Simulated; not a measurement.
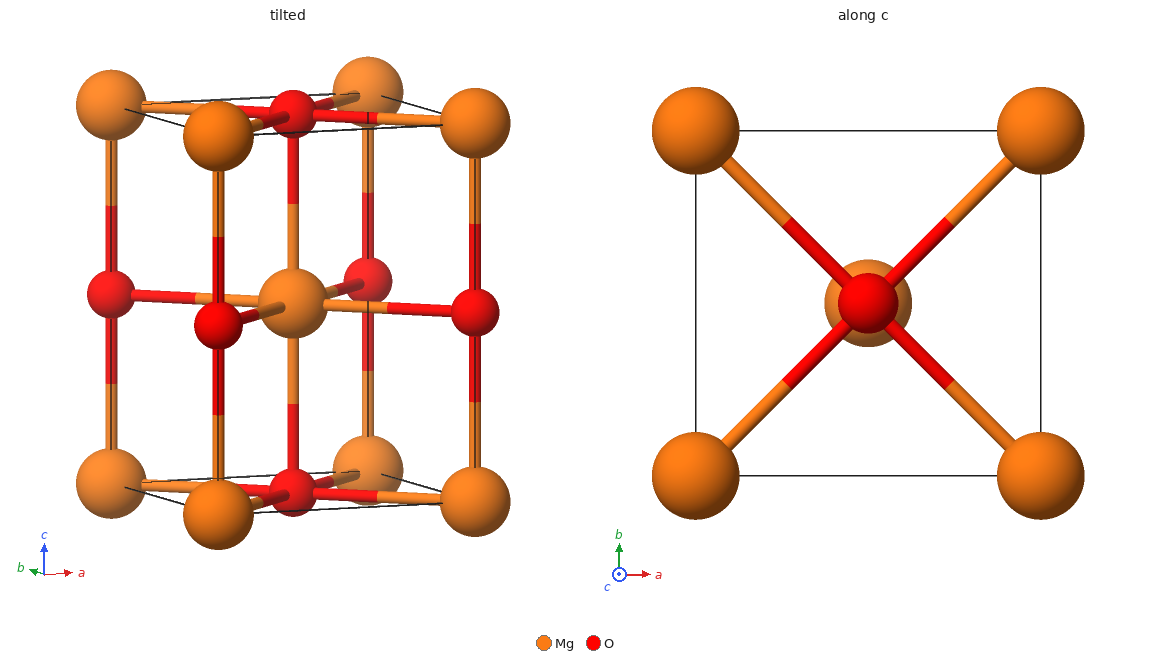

Ball-and-stick drawing of the structure, looking slightly off an axis and along the c axis. The frame is the conventional unit cell; atoms at its boundary are shown with their periodic copies.

MgO, space group I4/mmm (No. 139), a = 3.03 Å, b = 3.03 Å, c = 4.16 Å, α = 90.00°, β = 90.00°, γ = 90.00°.

All computed values are from DFT, r2SCAN, plane waves, PAW. Settings: a kinetic-energy cutoff of 500 eV, k-points about 0.32 Å⁻¹ apart, no spin polarisation.

Question: Metal or not?

Answer: An insulator at this level, with a gap of 5.37 eV, direct.

Question: Estimate ε∞.

Answer: ε∞ averages 3.0.

Origin of the cell: a structure type filled with these elements by a generator (whether the compound takes this form wasn't checked). The cell was then strained or its atoms displaced on purpose. It was the input of a calculation with the program.

Cost: the run behind this (2 atoms in its input) took 29 s (wall time) on 2 threads of AMD EPYC 7R13 (Zen 3), with a peak memory of 0.9 GiB. The host was shared with other jobs. The program was a development build.
